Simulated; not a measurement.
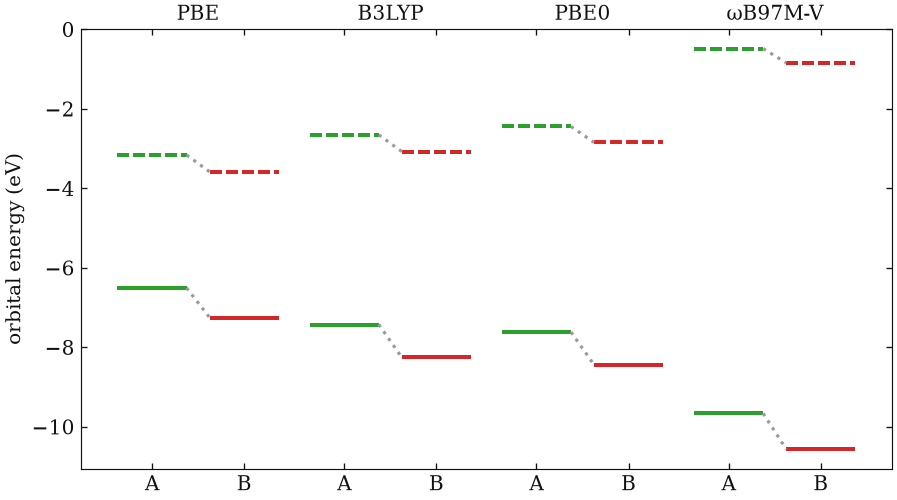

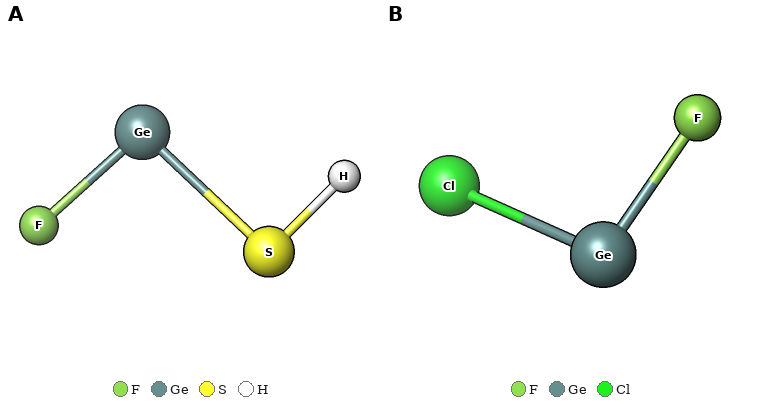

One change: A, GeHSF (SMILES [F][Ge][SH]), becomes B, GeClF (SMILES [F][Ge][Cl]). SH on Ge is replaced by Cl. HOMO (solid) and LUMO (dashed) computed in def2-TZVPP at PBE0-D4/def2-TZVP geometries, both minima by their frequencies, gas phase.

Question: What does the change do to HOMO and LUMO?

Answer: PBE: the HOMO falls by 0.75 eV, the LUMO falls by 0.42 eV, and the separation goes from 3.34 to 3.67 eV. B3LYP: the HOMO falls by 0.83 eV, the LUMO falls by 0.42 eV, and the separation goes from 4.77 to 5.18 eV. PBE0: the HOMO falls by 0.82 eV, the LUMO falls by 0.40 eV, and the separation goes from 5.17 to 5.59 eV. ωB97M-V: the HOMO falls by 0.90 eV, the LUMO falls by 0.36 eV, and the separation goes from 9.18 to 9.72 eV.

Question: Do the functionals agree on the effect?

Answer: They agree on the direction for both levels; the HOMO shift lies between −0.90 and −0.75 eV and the LUMO shift between −0.42 and −0.36 eV, while the separations themselves differ by up to 6.1 eV between functionals.
